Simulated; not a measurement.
Cl$_{2}$FH$_{3}$Si$_{2}$ (SMILES F[Si]([SiH3])(Cl)Cl)

| atom | x (Å) | y (Å) | z (Å) |
| --- | --- | --- | --- |
| Cl | 0.1318 | -1.7678 | -0.0856 |
| Cl | 2.3045 | 0.6848 | -0.8523 |
| F | 0.4174 | 0.7671 | 1.4481 |
| Si | 0.4301 | 0.2733 | -0.0957 |
| Si | -1.2239 | 1.3502 | -1.3384 |
| H | -0.9768 | 2.8185 | -1.3145 |
| H | -2.5573 | 1.0389 | -0.7530 |
| H | -1.1432 | 0.8381 | -2.7342 |

Geometry: B3LYP-D3(BJ)/def2-SVP.

Theory: isolated molecule in a Gaussian basis; Kohn-Sham density functional theory, functional PBE0.

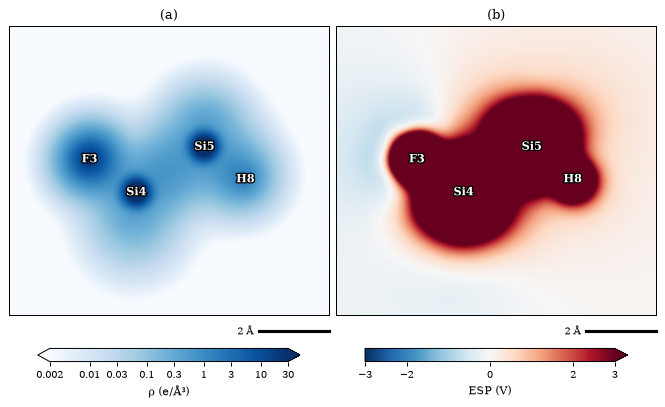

Figure 1. (a) total electron density; (b) electrostatic potential on the plane of atoms Si4, Si5 and H8.

### Read the bonding off the picture.

The section cuts through F, Si and H sites. Si–F (1.62 Å): ρ is about 1.1 e/Å³ halfway. Si–Si (2.33 Å): the density is about 0.67 e/Å³ at the midpoint. Si–H (1.49 Å): ρ is about 0.8 e/Å³ halfway. In this plane, outside the dense part of the molecule, the potential is most negative (−0.8 V) near F3.

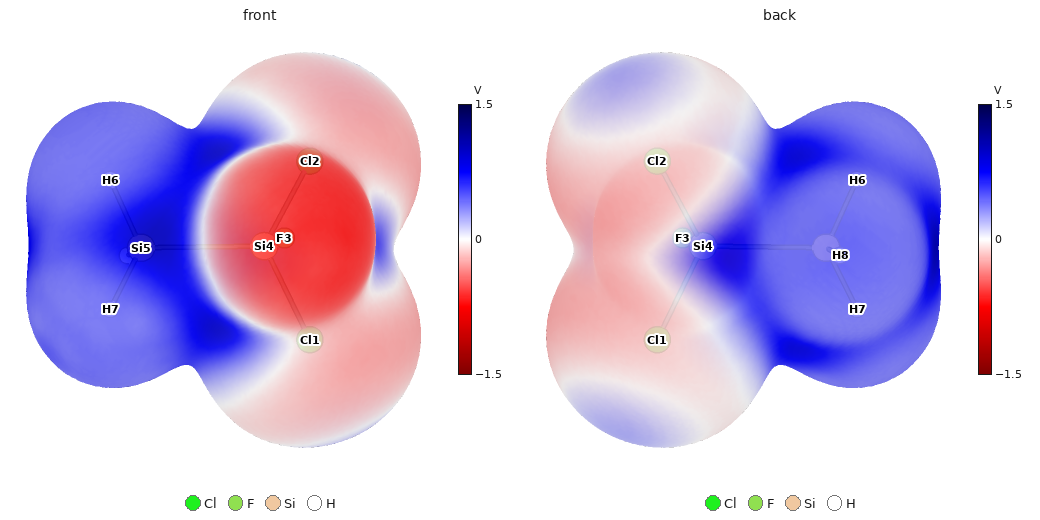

Figure 2. The electrostatic potential painted on the density surface at 0.001 e/bohr³, seen from the front and from behind; the colour scale runs from red (negative) to blue (positive).

### Which sites attract a positive test charge, and which a negative one?

A positive charge is drawn to the negative regions and a negative charge to the positive ones. The most negative region (about −0.7 V, or −16 kcal/mol for a unit charge) lies over F3, the most positive (about +1.0 V, or +23 kcal/mol for a unit charge) over Si5.

### How polar is the molecule by this calculation?

Its dipole moment is 1.91 D.

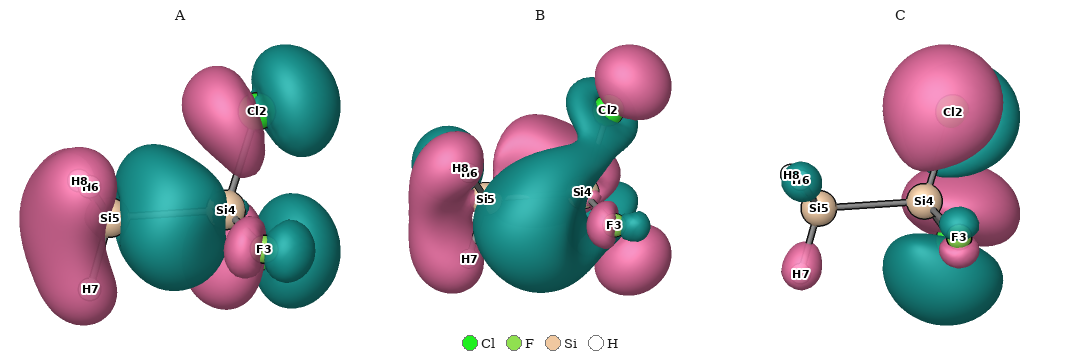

Figure 3. Three frontier orbitals at ±0.06 Å⁻³ᐟ² (teal and pink are the two phases), in no order.

### Which picture is the HOMO−1, the HOMO and the LUMO?

C is the HOMO−1 (−9.53 eV). Its weight (Hirshfeld) is mainly on Cl1 (about 45 %) and Cl2 (about 45 %); largely a combination of lone pairs on Cl1 and Cl2. A is the HOMO (−8.86 eV). It lies mainly on Si5 (about 25 %), Si4 (about 20 %), Cl2 (about 20 %) and Cl1 (about 20 %). B is the LUMO (−0.80 eV). It lies mainly on Si4 (about 35 %), Si5 (about 25 %), Cl2 (about 10 %) and Cl1 (about 10 %).

### What is the HOMO–LUMO gap?

8.06 eV between the orbital energies.

Cost: the run behind this (8 atoms in its input) needed 12 s on 2 threads of AMD EPYC 7R43 (Zen 3). Command: `dft run input.yaml --threads 2 --pin off --max-ram 4350MiB --events-out events.jsonl --progress --plain --runs-dir runs`. The host was shared with other jobs. The program was a development build.
